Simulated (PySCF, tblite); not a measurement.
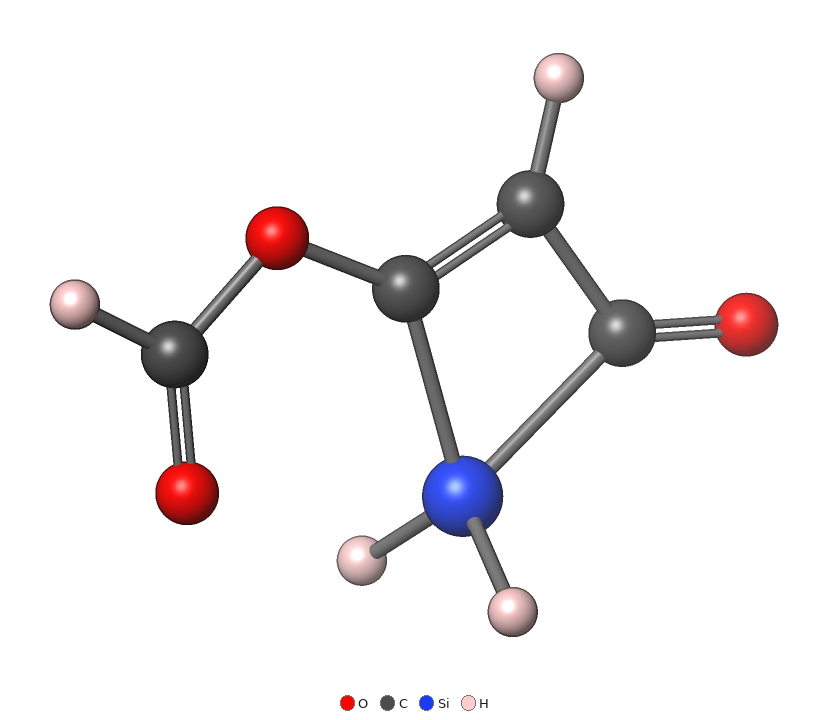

Ball-and-stick drawing of a structure.

Computed geometry: GFN2-xTB optimisation. A GFN2-xTB frequency run at this geometry shows a minimum.

What does the picture show?

The molecule is C₄H₄O₃Si. Its SMILES string is `O=COC1=CC(=O)[SiH2]1`. Independent rings (smallest set): 1 of 4 members. Among its groups: ester, alkene, Si–H bond. The point group is Cs. Coordination, clear cases only: 3 C trigonal planar; 1 O bent.

The parts below concern this one geometry. Atoms keep their numbers from picture to picture.

**Geometry**

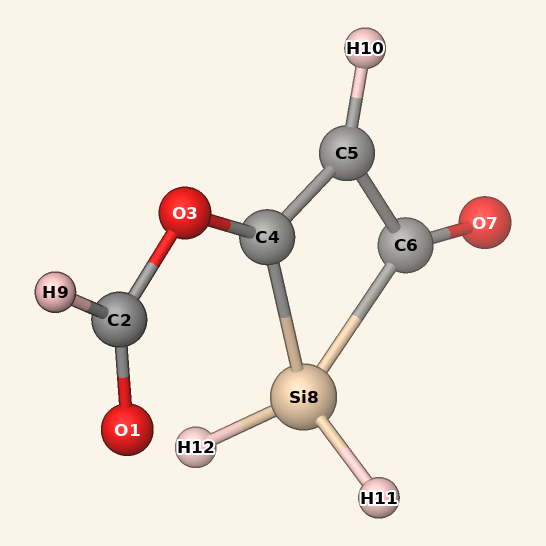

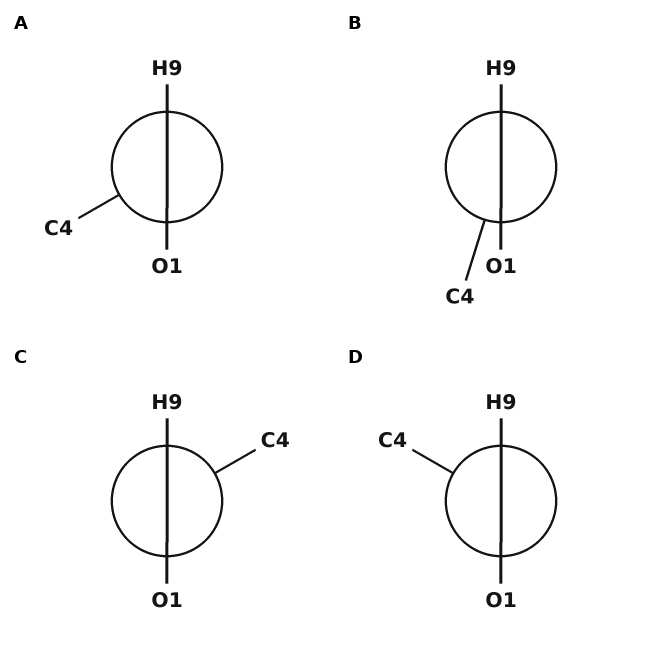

Depth is shown by fading: the farther an atom, the more it takes the colour of the background. Bonds that would overlap in a projection are set slightly apart. A GFN2-xTB frequency run at this geometry shows a minimum.

Question: Which Newman projection shows the view along C2–O3, with C2 in front?

Answer: B. The torsion angle O1–C2–O3–C4 is 0°, synperiplanar (eclipsed).

**Ring current**

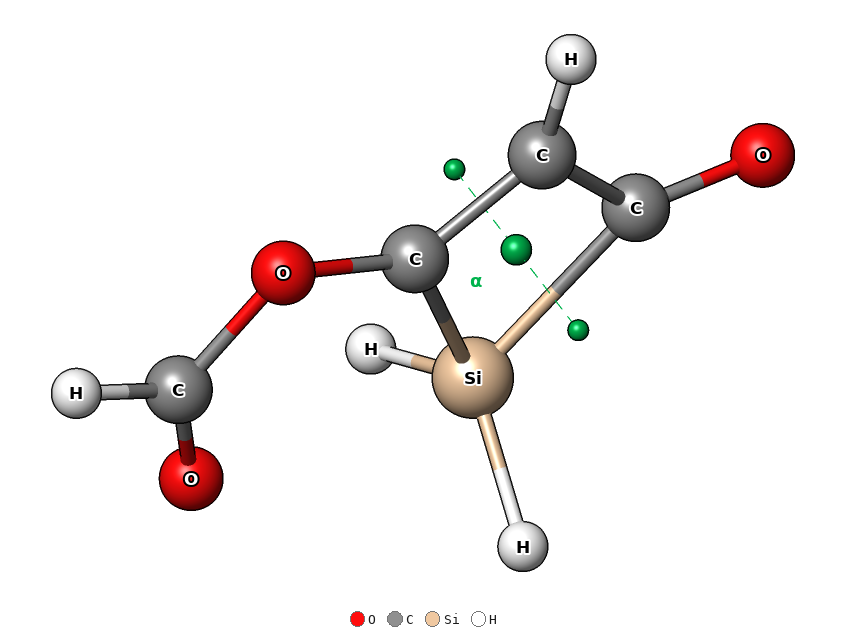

The small points mark where nucleus-independent chemical shifts (NICS) were computed: at the centre of each lettered ring and 1 Å above and below it. A GFN2-xTB frequency run at this geometry shows a minimum. Level of theory: GIAO PBE0/pcSseg-1 NMR shielding, non-relativistic, gas phase (PySCF 2.14.0).

Give NICS(0), NICS(1) and the out-of-plane component NICS(1)zz for each ring (means of the two sides).

```tsv
ring	members	NICS(0)	NICS(1)	NICS(1)zz
α	C3Si	3.2	−2.7	−0.1
```

Values in ppm.

**NMR shielding**

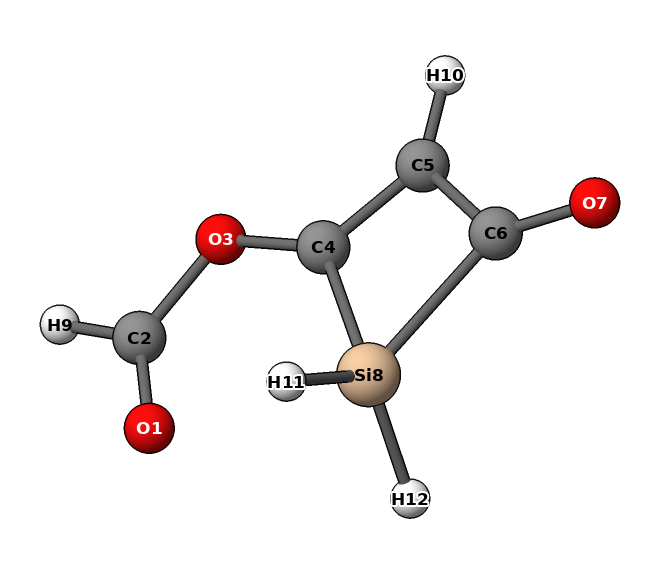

The questions are on isotropic NMR shieldings of the C atoms. A GFN2-xTB frequency run at this geometry shows a minimum. Method: GIAO PBE0/pcSseg-1 NMR shielding, non-relativistic, gas phase (PySCF 2.14.0).

Question: Which C atom is the most shielded (lowest chemical shift)?

Answer: C5 (37.9 ppm).

Question: Which C atom is the least shielded (highest chemical shift)?

Answer: C6 (−35.5 ppm).

Question: How wide is the range of C shifts?

Answer: 73.4 ppm.

List the isotropic NMR shieldings of the C atoms.

```csv
atom,σ (ppm)
C2,22.6
C4,−9.6
C5,37.9
C6,−35.5
```

**Excitation**

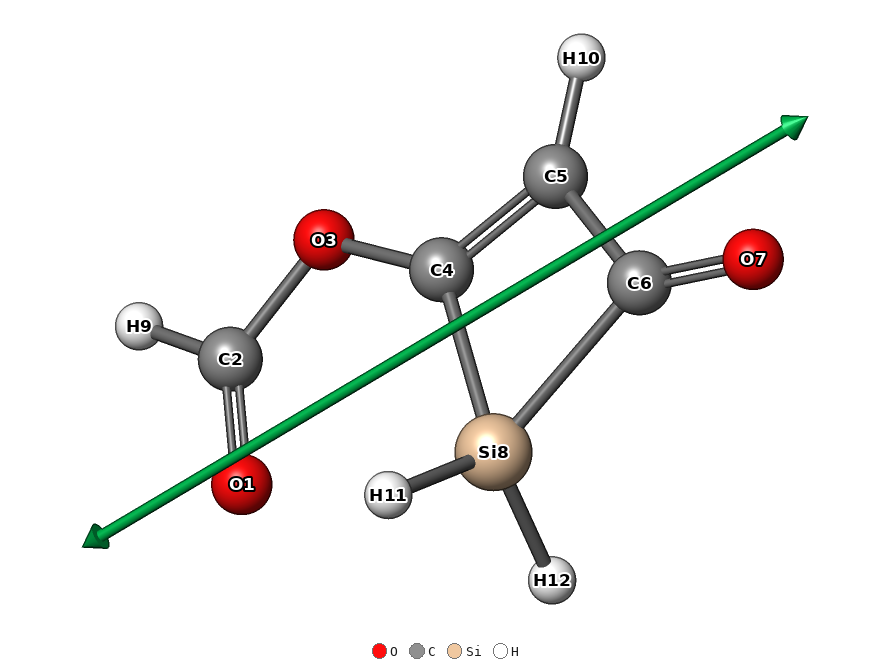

The double arrow shows the direction of the transition dipole to excited singlet state 5 (its length means nothing). A GFN2-xTB frequency run at this geometry shows a minimum. Properties computed with TDDFT CAM-B3LYP/def2-SVPD, vertical, gas phase, core orbitals frozen in the response (PySCF 2.14.0).

Question: How is the transition polarised?

Answer: Nearly parallel to the C4–C5 bond.

Question: Where does the transition lie, and how strong is it?

Answer: 6.01 eV (206 nm), oscillator strength 0.17, mainly HOMO → LUMO+3 (weight 0.69); transition dipole 2.70 D.

The geometry is semi-empirical. Around Si such bond lengths and angles can be off by a tenth of an ångström or more and by several degrees, and values that hang on the shape move with them.

Wall time of the runs with 12 atoms in the input: PBE0/pcSseg-1 NMR shielding in PySCF, 66 s; TDDFT CAM-B3LYP/def2-SVPD in PySCF, 1.7 min. They ran on one thread of Intel Xeon at 2.5 GHz. The times give a sense of scale, and aren't a controlled comparison. The hosts were shared with other jobs, which can slow a run.
